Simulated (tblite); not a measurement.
# Energy and gradient calculation, with input and output: C$_{2}$H$_{4}$OSi

C$_{2}$H$_{4}$OSi, multiplicity 3, SMILES C#C[SiH2]O, computed with GFN1-xTB, U-SCC (tblite 0.8.0).

The geometry is that of the parent species in another charge or spin state. The geometry comes from this level: GFN2-xTB.

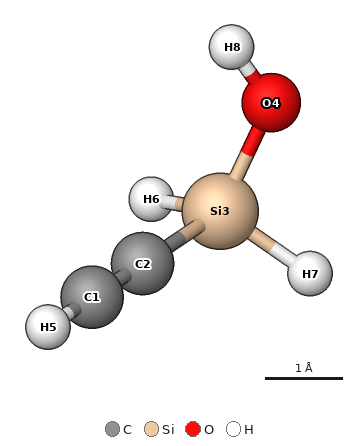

Fig. 1: The structure as given in the input (ball-and-stick view, seen at a tilt; atoms are numbered from 1 in the order of the input).

**Input file (xtb_job.py)**
```python
# GFN1-xTB energy and gradient with ASE
import json
import numpy as np
from ase import Atoms
from ase.units import Bohr
from tblite.ase import TBLite
from ase.units import Debye

system = Atoms(["C", "C", "Si", "O", "H", "H", "H", "H"], positions=Bohr * np.array([
    [-0.895560, 1.148519, -3.862525],
    [-0.275031, 0.818497, -1.702511],
    [0.672138, 0.305720, 1.635652],
    [0.588631, -2.683128, 2.356904],
    [-1.431959, 1.446226, -5.754707],
    [-1.103241, 1.752060, 3.197058],
    [3.327808, 0.900454, 2.029641],
    [-0.882786, -3.688349, 2.100487],
]))
start = system.get_positions()

system.calc = TBLite(
    method="GFN1-xTB",
    charge=0,
    multiplicity=3,
    accuracy=0.1,
    spin_polarization=1.0,
)
print(f"E: {system.get_potential_energy():.6f} eV")
print(f"Dipole: {np.linalg.norm(system.get_dipole_moment()) / Debye:.4f} D")
for a, q in zip(system, system.get_charges()):
    print(f"{a.symbol}{a.index + 1} {q:+.4f}")
print("Forces (eV/angstrom):")
for a, F in zip(system, system.get_forces()):
    print(f"{a.symbol:<2} {F[0]:11.6f} {F[1]:11.6f} {F[2]:11.6f}")
json.dump(dict(energy=system.get_potential_energy(), forces=system.get_forces().tolist(), dipole=system.get_dipole_moment().tolist(), charges=system.get_charges().tolist(),
               symbols=system.get_chemical_symbols(), start=start.tolist(), final=system.positions.tolist()), open("results.json", "w"))
```

Run on 1 thread of Intel Xeon @ 2.70GHz, 189 GiB of memory available, shared host.

Launch command:
```bash
python xtb_job.py
```

**Log**
```
------------------------------------------------------------
  cycle        total energy    energy error   density error
------------------------------------------------------------
      1     -12.67172811551  -1.2868667E+01   4.8378508E-01
      2     -12.73072377754  -5.8995662E-02   2.7112212E-01
      3     -12.57703197033   1.5369181E-01   2.2201260E-01
      4     -12.74851677636  -1.7148481E-01   5.7360044E-02
      5     -12.75755129591  -9.0345195E-03   2.2702367E-02
      6     -12.75800382930  -4.5253339E-04   1.1508553E-02
      7     -12.75824139734  -2.3756804E-04   4.6080970E-03
      8     -12.75830667904  -6.5281699E-05   1.6755485E-03
      9     -12.75830387972   2.7993166E-06   1.3986698E-03
     10     -12.75830875736  -4.8776352E-06   6.5513839E-04
     11     -12.75830911284  -3.5548224E-07   2.0896898E-04
     12     -12.75830921408  -1.0124264E-07   3.9936947E-05
     13     -12.75830921611  -2.0278215E-09   3.7287903E-05
     14     -12.75830921790  -1.7930351E-09   1.2430665E-05
     15     -12.75830921828  -3.8325254E-10   3.3324183E-06
     16     -12.75830921831  -2.2774671E-11   8.8410606E-07
------------------------------------------------------------

 total:                                   0.011 sec
E: -347.171277 eV
Dipole: 1.6716 D
C1 -0.0635
C2 -0.0833
Si3 +0.2924
O4 -0.5088
H5 +0.0500
H6 -0.0259
H7 -0.0182
H8 +0.3573
Forces (eV/angstrom):
C    -2.870941    1.628082  -10.163710
C     3.159090   -1.727158   12.013863
Si   -0.365266    0.317228   -1.833562
O    -0.255733    0.276223    0.063815
H    -0.046518    0.058945   -0.344022
H     0.311680    0.018997   -0.135658
H    -0.056115    0.009941    0.244103
H     0.123803   -0.582259    0.155171
```

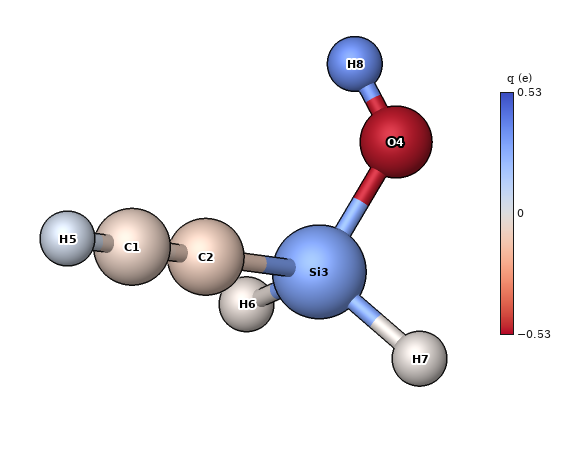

Fig. 2: Mulliken charges, as the colour of each atom (ball-and-stick view, seen at a tilt; atoms are numbered from 1 in the order of the input). By element: C −0.08 to −0.06, Si +0.29, O −0.51 and H −0.03 to +0.36 e.

**Summary**

- outcome: converged
- total energy: −12.758309 hartree
- largest force: 12.542 eV/Å
- dipole moment: 1.67 D
- peak memory: 0.067 GiB

The tblite run behind this (8 atoms in its input) needed 0.31 s of wall time on one thread of Intel Xeon at 2.7 GHz. The machine was shared, so the time is rough.
